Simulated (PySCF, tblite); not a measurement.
# C₄H₅P₂−: protonation

What do calculations give for the protonation of C₄H₅P₂− (`Cc1pcc[p-]1`)?

Computed with tblite 0.8.0 and PySCF 2.14.0 and routines of our own; the level stands in each step. Atoms count from 0.

## (1) The system as given

11 atoms, charge -1, multiplicity 1; geometry from: start built from the parent or by distance geometry.

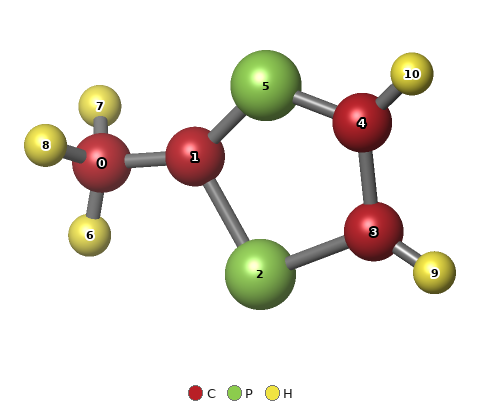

The starting geometry (carbon red, phosphorus green, hydrogen yellow).

## (2) Relaxing the molecule with GFN2-xTB

The job: settings as JSON, then the geometry in Å.

```
{"job": {"kind": "relax", "xc": "GFN2-xTB", "basis": "xTB"}, "charge": -1, "multiplicity": 1}
C     -2.154500    -0.132800     0.077000
C     -0.713200     0.093100    -0.049000
P      0.344300    -1.367600     0.510900
C      2.088800    -0.622400     0.177400
C      1.893000     0.828900    -0.349600
P      0.376400     1.160700    -0.467800
H     -2.360700    -1.158800     0.402400
H     -2.615200     0.136600    -0.890600
H     -2.548500     0.585000     0.846700
H      3.054500    -1.066600     0.348500
H      2.645700     1.549300    -0.657800
```

Command:

```console
> OMP_NUM_THREADS=1 python redox_run.py task.json out
```

One launch serves the whole session: the jobs run in the order shown.

The log of the run:

```text
step      E/eV     max force
  0    -440.99241   11.932
  1    -443.34336    3.894
  2    -443.69212    2.467
  3    -443.96407    1.375
  4    -444.11772    0.923
  5    -444.17421    0.522
  6    -444.21148    0.498
  7    -444.23694    0.404
  8    -444.25797    0.330
  9    -444.26699    0.230
 10    -444.27146    0.170
 11    -444.27286    0.133
 12    -444.27338    0.073
 13    -444.27373    0.061
 14    -444.27405    0.045
 15    -444.27423    0.033
 16    -444.27429    0.018
 17    -444.27430    0.014
 18    -444.27432    0.011
 19    -444.27434    0.011
 20    -444.27434    0.006
```

Hardware: 1 thread of Arm Neoverse N1, shared host.

Relaxation path:

| step | energy from step 0 (eV) | largest force (eV/Å) |
| --- | --- | --- |
| 0 | 0.0000 | 11.9322 |
| 1 | -2.3510 | 3.8939 |
| 2 | -2.6997 | 2.4669 |
| 3 | -2.9717 | 1.3745 |
| 4 | -3.1253 | 0.9225 |
| 5 | -3.1818 | 0.5222 |
| 6 | -3.2191 | 0.4977 |
| 7 | -3.2445 | 0.4044 |
| 8 | -3.2656 | 0.3302 |
| 9 | -3.2746 | 0.2299 |
| 10 | -3.2790 | 0.1703 |
| 11 | -3.2804 | 0.1325 |
| 12 | -3.2810 | 0.0730 |
| 13 | -3.2813 | 0.0611 |
| 14 | -3.2816 | 0.0452 |
| 15 | -3.2818 | 0.0325 |
| 16 | -3.2819 | 0.0179 |
| 17 | -3.2819 | 0.0139 |
| 18 | -3.2819 | 0.0112 |
| 19 | -3.2819 | 0.0112 |
| 20 | -3.2819 | 0.0057 |

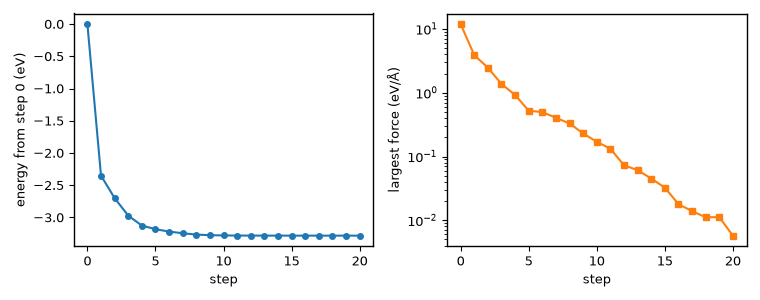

Energy and largest force along the relaxation.

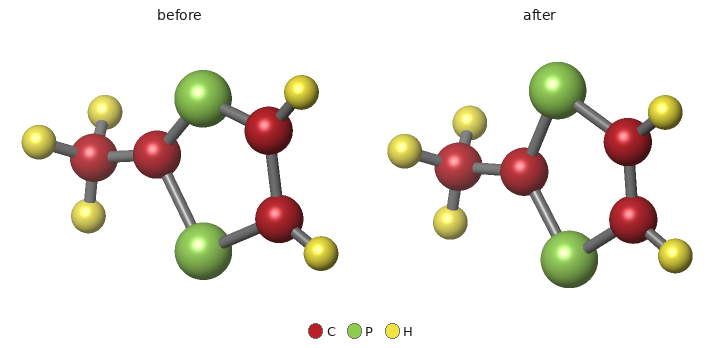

The geometry before (left) and after (right).

Distances of close pairs at the start and the end, largest changes first:

| bond | before (Å) | after (Å) | change (Å) |
| --- | --- | --- | --- |
| C3–C4 | 1.556 | 1.367 | -0.190 |
| C4–P5 | 1.557 | 1.745 | +0.188 |
| P2–C3 | 1.926 | 1.745 | -0.182 |
| C1–P5 | 1.582 | 1.742 | +0.161 |
| C1–P2 | 1.888 | 1.740 | -0.148 |
| C0–C1 | 1.464 | 1.507 | +0.042 |
| C0–H8 | 1.124 | 1.093 | -0.030 |
| C0–H7 | 1.105 | 1.093 | -0.012 |

The next job starts from the end point, and lists it.

## (3) Infrared spectrum with GFN2-xTB

The job: settings as JSON, then the geometry in Å.

```
{"job": {"kind": "ir", "xc": "GFN2-xTB", "basis": "xTB"}, "charge": -1, "multiplicity": 1}
C     -2.069029    -0.132556     0.091990
C     -0.567695    -0.034385     0.012677
P      0.444040    -1.361996     0.503729
C      1.929068    -0.516647     0.152379
C      1.826489     0.755775    -0.335267
P      0.224208     1.408997    -0.557975
H     -2.363393    -1.143075     0.379417
H     -2.529107     0.105979    -0.869832
H     -2.468014     0.566439     0.831978
H      2.886949    -0.998823     0.320609
H      2.697333     1.355632    -0.581633
```

The log of the run:

```text
mode    cm-1     km/mol
  1      30.6      0.15
  2     188.0      3.80
  3     272.1      2.07
  4     361.5      0.55
  5     391.3      0.00
  6     424.6      0.20
  7     596.1      0.03
  8     625.5      0.12
  9     683.0      2.46
 10     790.5      0.01
 11     820.6      1.24
 12     865.2      4.57
 13     878.3      0.19
 14    1015.8      3.26
 15    1089.1      3.90
 16    1134.0     16.36
 17    1193.2      6.99
 18    1268.0     29.96
 19    1384.9      2.89
 20    1410.5      4.81
 21    1490.1      0.23
 22    1501.8      0.35
 23    2932.9     68.01
 24    2954.8     54.59
 25    2965.7     59.65
 26    2979.0     75.17
 27    2984.2    165.53
ZPE 198.768  H(298)-E 218.411  G(298)-E 117.652 kJ/mol  S 337.95 J/(mol K)
```

Hardware: 1 thread of Arm Neoverse N1, shared host.

The strongest bands and the atoms that carry them (share of the mass-weighted mode):

| cm⁻¹ | km/mol | atoms |
| --- | --- | --- |
| 1134 | 16.4 | C1 44 %, H6 21 %, C0 12 % |
| 1193 | 7.0 | C1 71 %, C0 20 % |
| 1268 | 30.0 | H10 28 %, H9 28 %, C3 20 %, C4 19 % |
| 2933 | 68.0 | H8 69 %, H7 22 % |
| 2955 | 54.6 | H7 67 %, H8 20 % |
| 2966 | 59.6 | H10 52 %, H9 40 % |
| 2979 | 75.2 | H6 83 % |
| 2984 | 165.5 | H9 51 %, H10 37 % |

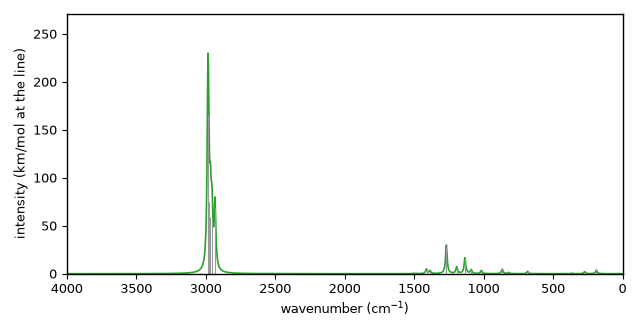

The infrared spectrum from these modes, unscaled. Lines are broadened to a width of 14 cm⁻¹ (Lorentzian).

## (4) Optimising the geometry at PBE0-D3(BJ)/ma-def2-SVP

The job, as its differences from that of step 3:

```diff
@@ -1,2 +1,2 @@
-{"job": {"kind": "ir", "xc": "GFN2-xTB", "basis": "xTB"}, "charge": -1, "multiplicity": 1}
+{"job": {"xc": "PBE0", "basis": "ma-def2-SVP", "d3": "d3bj", "grid": 1, "kind": "geom"}, "charge": -1, "multiplicity": 1}
 C     -2.069029    -0.132556     0.091990
```

The log of the run:

```text
step   0  E = -837.42414522  max force = 0.013878
step   1  E = -837.42606017  max force = 0.003552
step   2  E = -837.42610155  max force = 0.000219
step   3  E = -837.42610246  max force = 0.000040
optimisation converged
```

Wall time 41 s (1 thread of Arm Neoverse N1, shared host); peak memory 0.52 GiB.

Along the way:

| step | energy from step 0 (eV) | largest force component (eV/Å) |
| --- | --- | --- |
| 0 | 0.0000 | 0.7136 |
| 1 | -0.0521 | 0.1827 |
| 2 | -0.0532 | 0.0113 |
| 3 | -0.0533 | 0.0021 |

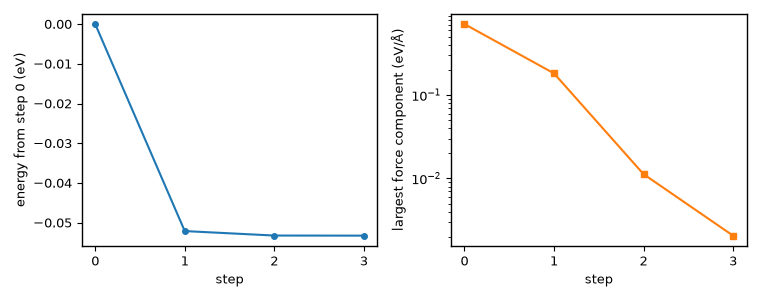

Energy and force, step by step.

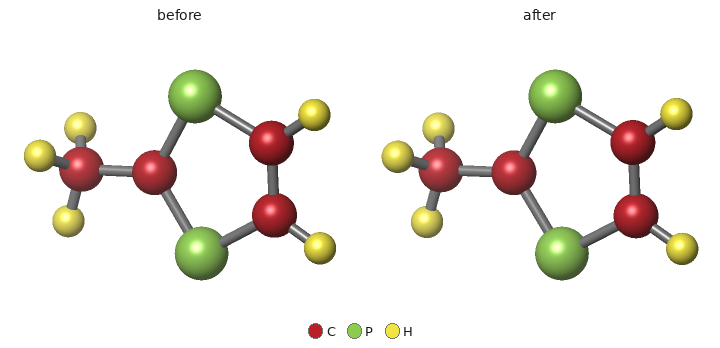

Before and after, at one scale.

Distances of close pairs at the start and the end, largest changes first:

| bond | before (Å) | after (Å) | change (Å) |
| --- | --- | --- | --- |
| C3–C4 | 1.367 | 1.388 | +0.022 |
| C4–P5 | 1.745 | 1.763 | +0.018 |
| P2–C3 | 1.745 | 1.762 | +0.017 |
| C0–H6 | 1.091 | 1.103 | +0.012 |
| C0–H7 | 1.093 | 1.105 | +0.012 |
| C3–H9 | 1.086 | 1.098 | +0.012 |
| C0–H8 | 1.093 | 1.105 | +0.012 |
| C4–H10 | 1.086 | 1.098 | +0.012 |

The final coordinates are the input of the step that follows.

| at the end point | value |
| --- | --- |
| point group (found at 0.08 Å tolerance) | C1 |
| rotational constants (GHz, main isotopes) | 3.259, 2.820, 1.526 |

## (5) Single point (C4H5P2−): M06-2X/ma-def2-TZVP

Geometry: PBE0-D3(BJ)/ma-def2-SVP.

The job: settings as JSON, then the geometry in Å.

```
{"job": {"kind": "sp", "xc": "M06-2X", "basis": "ma-def2-TZVP", "grid": 3}, "charge": -1, "multiplicity": 1}
C     -2.085565    -0.142524     0.092478
C     -0.584344    -0.034411     0.012125
P      0.453273    -1.354713     0.507208
C      1.962291    -0.514544     0.159036
C      1.854284     0.775646    -0.341397
P      0.225169     1.411018    -0.564284
H     -2.398191    -1.161212     0.378392
H     -2.572328     0.090676    -0.871344
H     -2.514444     0.549349     0.840169
H      2.934041    -0.996146     0.327257
H      2.735971     1.379050    -0.593460
```

The log of the run:

```text
coarse grid: 45904 points
cycle   1  E = -838.0864585919  dE =  8.961e-01  |g| = 4.109e-01  |ddm| = 2.867e+00
cycle   2  E = -838.0884658914  dE = -2.007e-03  |g| = 4.469e-01  |ddm| = 1.308e+00
cycle   3  E = -838.1443873824  dE = -5.592e-02  |g| = 7.734e-02  |ddm| = 5.793e-01
cycle   4  E = -838.1456602923  dE = -1.273e-03  |g| = 3.365e-02  |ddm| = 1.804e-01
cycle   5  E = -838.1459287220  dE = -2.684e-04  |g| = 1.007e-02  |ddm| = 5.179e-02
cycle   6  E = -838.1459456944  dE = -1.697e-05  |g| = 6.333e-03  |ddm| = 1.584e-02
cycle   7  E = -838.1459572513  dE = -1.156e-05  |g| = 5.403e-04  |ddm| = 7.142e-03
cycle   8  E = -838.1459573456  dE = -9.430e-08  |g| = 1.717e-04  |ddm| = 2.330e-03
final grid: 143872 points
cycle   9  E = -838.1461412619  dE = -8.704e-06  |g| = 1.917e-03  |ddm| = 4.026e-02
cycle  10  E = -838.1461412046  dE =  5.724e-08  |g| = 1.670e-03  |ddm| = 5.305e-03
cycle  11  E = -838.1461418351  dE = -6.305e-07  |g| = 5.733e-04  |ddm| = 1.867e-03
cycle  12  E = -838.1461419127  dE = -7.757e-08  |g| = 1.356e-04  |ddm| = 5.681e-04
cycle  13  E = -838.1461419167  dE = -4.003e-09  |g| = 6.959e-05  |ddm| = 2.016e-04
converged SCF energy = -838.1461419167
```

Run time: 49 s. Hardware: 1 thread of Arm Neoverse N1, shared host; peak memory 0.75 GiB.

## (6) Single point (C4H5P2−): M06-2X/ma-def2-TZVP in 1,4-dioxane

Geometry: PBE0-D3(BJ)/ma-def2-SVP.

The job, as its differences from that of step 5:

```diff
@@ -1,2 +1,2 @@
-{"job": {"kind": "sp", "xc": "M06-2X", "basis": "ma-def2-TZVP", "grid": 3}, "charge": -1, "multiplicity": 1}
+{"job": {"kind": "sp", "xc": "M06-2X", "basis": "ma-def2-TZVP", "grid": 3, "solvent": "1,4-dioxane"}, "charge": -1, "multiplicity": 1}
 C     -2.085565    -0.142524     0.092478
```

The log of the run:

```text
final grid: 143872 points
cycle   1  E = -838.1897671746  dE = -5.865e-04  |g| = 1.765e-02  |ddm| = 3.165e-01
cycle   2  E = -838.1897842224  dE = -1.705e-05  |g| = 1.778e-02  |ddm| = 9.080e-02
cycle   3  E = -838.1898685853  dE = -8.436e-05  |g| = 2.924e-03  |ddm| = 2.240e-02
cycle   4  E = -838.1898708115  dE = -2.226e-06  |g| = 1.195e-03  |ddm| = 7.060e-03
cycle   5  E = -838.1898711635  dE = -3.521e-07  |g| = 4.311e-04  |ddm| = 5.412e-03
cycle   6  E = -838.1898712206  dE = -5.710e-08  |g| = 1.923e-04  |ddm| = 1.315e-03
cycle   7  E = -838.1898712344  dE = -1.381e-08  |g| = 4.316e-05  |ddm| = 5.207e-04
cycle   8  E = -838.1898712357  dE = -1.249e-09  |g| = 1.900e-05  |ddm| = 1.766e-04
converged SCF energy = -838.1898712357
```

Run time: 48 s. Hardware: 1 thread of Arm Neoverse N1, shared host; peak memory 0.76 GiB.

## (7) Geometry optimisation with GFN2-xTB

This step treats C₄H₆P₂, `CC1=PCC=P1`.

The job: settings as JSON, then the geometry in Å.

```
{"job": {"kind": "relax", "xc": "GFN2-xTB", "basis": "xTB"}, "charge": 0, "multiplicity": 1}
C     -2.069300    -0.148600     0.087200
C     -0.595100    -0.025800    -0.010900
P      0.470700    -1.362300     0.510400
C      1.959800    -0.499900     0.138400
C      1.851100     0.771800    -0.330100
P      0.214200     1.409300    -0.573100
H     -2.397800    -1.155400     0.367400
H     -2.560900     0.099700    -0.866300
H     -2.505400     0.542500     0.838900
H      2.924700    -0.998800     0.332600
H      2.729100     1.375100    -0.600300
H      1.885700    -0.177500     1.159300
```

The log of the run:

```text
step      E/eV     max force
  0    -450.36967    5.374
  1    -450.86594    2.064
  2    -451.05856    1.659
  3    -451.25261    1.130
  4    -451.34300    1.218
  5    -451.42060    0.934
  6    -451.47851    0.671
  7    -451.50321    0.611
  8    -451.52206    0.440
  9    -451.54377    0.492
 10    -451.56363    0.421
 11    -451.57414    0.328
 12    -451.58088    0.328
 13    -451.58982    0.357
 14    -451.60032    0.437
 15    -451.61308    0.453
 16    -451.62508    0.298
 17    -451.63326    0.230
 18    -451.63843    0.199
 19    -451.64452    0.236
 20    -451.65198    0.249
 21    -451.65906    0.200
 22    -451.66419    0.197
 23    -451.66757    0.235
 24    -451.67048    0.145
 25    -451.67245    0.108
 26    -451.67405    0.075
 27    -451.67486    0.084
 28    -451.67589    0.072
 29    -451.67694    0.074
 30    -451.67814    0.078
 31    -451.67926    0.083
 32    -451.68031    0.073
 33    -451.68125    0.068
 34    -451.68200    0.086
 35    -451.68256    0.083
 36    -451.68297    0.066
 37    -451.68329    0.053
 38    -451.68356    0.042
 39    -451.68381    0.061
 40    -451.68403    0.055
 41    -451.68420    0.033
 42    -451.68430    0.027
 43    -451.68434    0.020
 44    -451.68437    0.021
 45    -451.68440    0.013
 46    -451.68443    0.018
 47    -451.68445    0.019
 48    -451.68448    0.021
 49    -451.68452    0.022
 50    -451.68460    0.028
 51    -451.68471    0.033
 52    -451.68484    0.033
 53    -451.68495    0.034
 54    -451.68506    0.031
 55    -451.68520    0.039
 56    -451.68539    0.046
 57    -451.68560    0.044
 58    -451.68578    0.042
 59    -451.68592    0.034
 60    -451.68606    0.039
 61    -451.68621    0.041
 62    -451.68638    0.034
 63    -451.68653    0.044
 64    -451.68666    0.046
 65    -451.68678    0.058
 66    -451.68696    0.046
 67    -451.68712    0.037
 68    -451.68728    0.032
 69    -451.68738    0.024
 70    -451.68749    0.017
 71    -451.68756    0.015
 72    -451.68759    0.012
 73    -451.68760    0.010
 74    -451.68761    0.008
```

Hardware: 1 thread of Arm Neoverse N1, shared host.

Relaxation path: (not every step is listed)

| step | energy from step 0 (eV) | largest force (eV/Å) |
| --- | --- | --- |
| 0 | 0.0000 | 5.3740 |
| 1 | -0.4963 | 2.0641 |
| 2 | -0.6889 | 1.6591 |
| 3 | -0.8829 | 1.1295 |
| 4 | -0.9733 | 1.2175 |
| 5 | -1.0509 | 0.9336 |
| 6 | -1.1088 | 0.6708 |
| 7 | -1.1335 | 0.6113 |
| 8 | -1.1524 | 0.4398 |
| 14 | -1.2307 | 0.4372 |
| 20 | -1.2823 | 0.2488 |
| 26 | -1.3044 | 0.0755 |
| 32 | -1.3106 | 0.0734 |
| 38 | -1.3139 | 0.0417 |
| 44 | -1.3147 | 0.0205 |
| 50 | -1.3149 | 0.0281 |
| 56 | -1.3157 | 0.0462 |
| 62 | -1.3167 | 0.0335 |
| 68 | -1.3176 | 0.0320 |
| 69 | -1.3177 | 0.0243 |
| 70 | -1.3178 | 0.0166 |
| 71 | -1.3179 | 0.0152 |
| 72 | -1.3179 | 0.0117 |
| 73 | -1.3179 | 0.0099 |
| 74 | -1.3179 | 0.0081 |

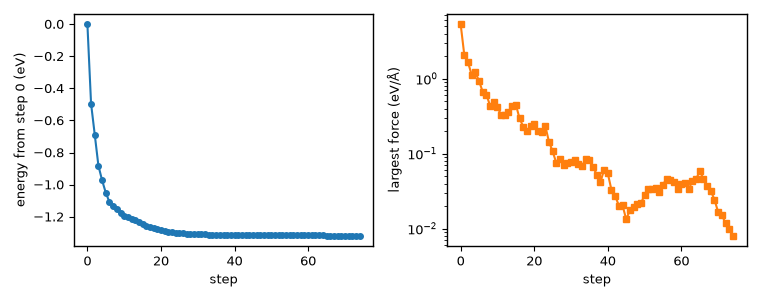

Energy and force, step by step.

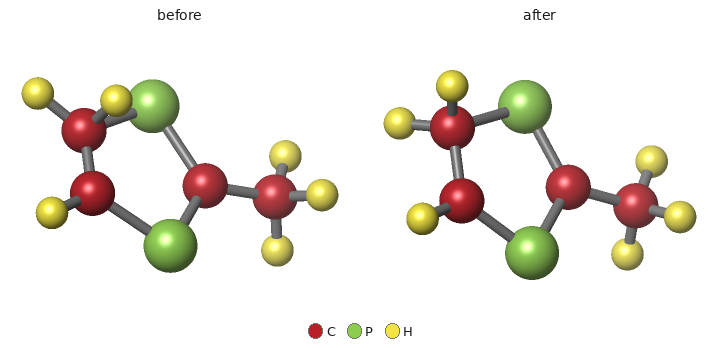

Before and after, at one scale.

Distances of close pairs at the start and the end, largest changes first:

| bond | before (Å) | after (Å) | change (Å) |
| --- | --- | --- | --- |
| C3–C4 | 1.360 | 1.482 | +0.122 |
| C4–P5 | 1.773 | 1.680 | -0.093 |
| P2–C3 | 1.761 | 1.853 | +0.092 |
| C1–P2 | 1.787 | 1.700 | -0.087 |
| C1–P5 | 1.741 | 1.807 | +0.066 |
| C3–H11 | 1.073 | 1.097 | +0.023 |
| C0–H8 | 1.110 | 1.091 | -0.019 |
| C4–H10 | 1.099 | 1.080 | -0.019 |

The final coordinates are the input of the step that follows.

## (8) Vibrational analysis with GFN2-xTB

The job: settings as JSON, then the geometry in Å.

```
{"job": {"kind": "ir", "xc": "GFN2-xTB", "basis": "xTB"}, "charge": 0, "multiplicity": 1}
C     -2.092640    -0.165335     0.019169
C     -0.598285    -0.073665     0.068333
P      0.366568    -1.308179     0.727273
C      1.969951    -0.437220     0.406725
C      1.756044     0.876839    -0.244241
P      0.200195     1.405506    -0.595047
H     -2.441311    -1.100921     0.453024
H     -2.444339    -0.104902    -1.011673
H     -2.543032     0.664036     0.566252
H      2.603723    -1.082119    -0.213462
H      2.624265     1.474534    -0.479095
H      2.505536    -0.318493     1.356278
```

The log of the run:

```text
mode    cm-1     km/mol
  1      98.1      1.50
  2     156.0      5.48
  3     225.5      3.14
  4     268.1      1.12
  5     368.2      0.99
  6     416.1      2.43
  7     554.4      1.18
  8     607.1      4.39
  9     663.1      9.07
 10     699.3      1.15
 11     716.9     11.08
 12     878.6     28.13
 13     925.4      2.97
 14    1006.8      3.73
 15    1022.9      1.01
 16    1070.0      1.23
 17    1115.0      2.39
 18    1176.6      1.43
 19    1224.3      7.18
 20    1287.9     15.07
 21    1389.4      9.03
 22    1398.2      6.96
 23    1468.2      5.58
 24    1477.8      4.92
 25    2893.4      4.35
 26    2925.5      5.60
 27    2978.7     17.70
 28    2995.3     12.80
 29    3019.4     14.20
 30    3065.7     15.88
ZPE 227.841  H(298)-E 248.208  G(298)-E 146.233 kJ/mol  S 342.03 J/(mol K)
```

Hardware: 1 thread of Arm Neoverse N1, shared host.

The strongest bands and the atoms that carry them (share of the mass-weighted mode):

| cm⁻¹ | km/mol | atoms |
| --- | --- | --- |
| 663 | 9.1 | H10 28 %, C3 28 %, H11 21 %, H9 21 % |
| 717 | 11.1 | C3 59 %, P2 25 % |
| 879 | 28.1 | C1 31 %, P2 15 %, H6 14 %, C0 12 % |
| 1288 | 15.1 | C4 51 %, H10 22 % |
| 2979 | 17.7 | H8 46 %, H7 45 % |
| 2995 | 12.8 | H7 47 %, H8 46 % |
| 3019 | 14.2 | H6 92 % |
| 3066 | 15.9 | H10 93 % |

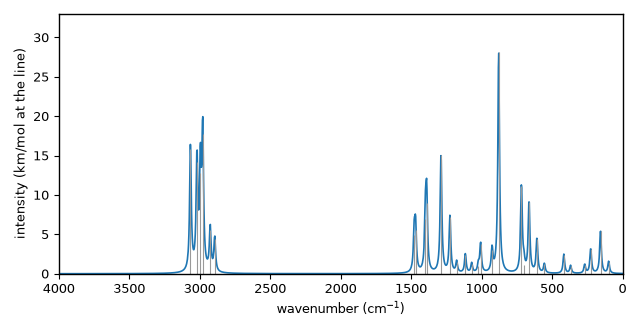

The infrared spectrum from these modes, unscaled. Lines are broadened to a width of 14 cm⁻¹ (Lorentzian).

## (9) Geometry optimisation at PBE0-D3(BJ)/ma-def2-SVP

This step treats C4H6P2, `CC1=PCC=P1`.

The job, as its differences from that of step 8:

```diff
@@ -1,2 +1,2 @@
-{"job": {"kind": "ir", "xc": "GFN2-xTB", "basis": "xTB"}, "charge": 0, "multiplicity": 1}
+{"job": {"xc": "PBE0", "basis": "ma-def2-SVP", "d3": "d3bj", "grid": 1, "kind": "geom"}, "charge": 0, "multiplicity": 1}
 C     -2.092640    -0.165335     0.019169
```

The log of the run:

```text
step   0  E = -837.95127266  max force = 0.010699
step   1  E = -837.95232657  max force = 0.002309
step   2  E = -837.95234494  max force = 0.000106
step   3  E = -837.95234620  max force = 0.000090
optimisation converged
```

It took 46 s on 1 thread of Arm Neoverse N1, shared host; peak memory 0.55 GiB.

Along the way:

| step | energy from step 0 (eV) | largest force component (eV/Å) |
| --- | --- | --- |
| 0 | 0.0000 | 0.5502 |
| 1 | -0.0287 | 0.1187 |
| 2 | -0.0292 | 0.0055 |
| 3 | -0.0292 | 0.0046 |

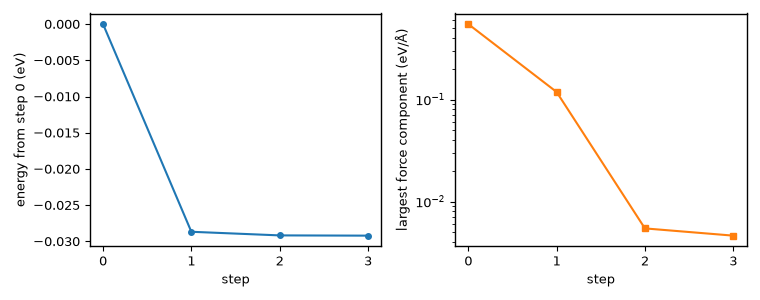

Energy and force, step by step.

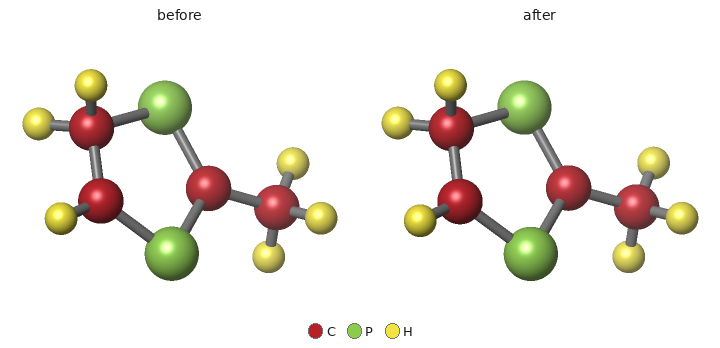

The geometry before (left) and after (right).

Distances of close pairs at the start and the end, largest changes first:

| bond | before (Å) | after (Å) | change (Å) |
| --- | --- | --- | --- |
| C4–H10 | 1.080 | 1.096 | +0.016 |
| C1–P5 | 1.807 | 1.821 | +0.014 |
| C3–H9 | 1.096 | 1.108 | +0.012 |
| C0–H8 | 1.091 | 1.103 | +0.012 |
| C0–H7 | 1.091 | 1.103 | +0.012 |
| C3–H11 | 1.097 | 1.108 | +0.012 |
| C0–H6 | 1.089 | 1.100 | +0.011 |
| C1–P2 | 1.700 | 1.696 | -0.004 |

The next job starts from the end point, and lists it.

| at the end point | value |
| --- | --- |
| point group (found at 0.08 Å tolerance) | Cs |
| rotational constants (GHz, main isotopes) | 3.117, 2.750, 1.488 |
| dipole moment (D) | 0.89 |

(Continued in part 2 of 2.)
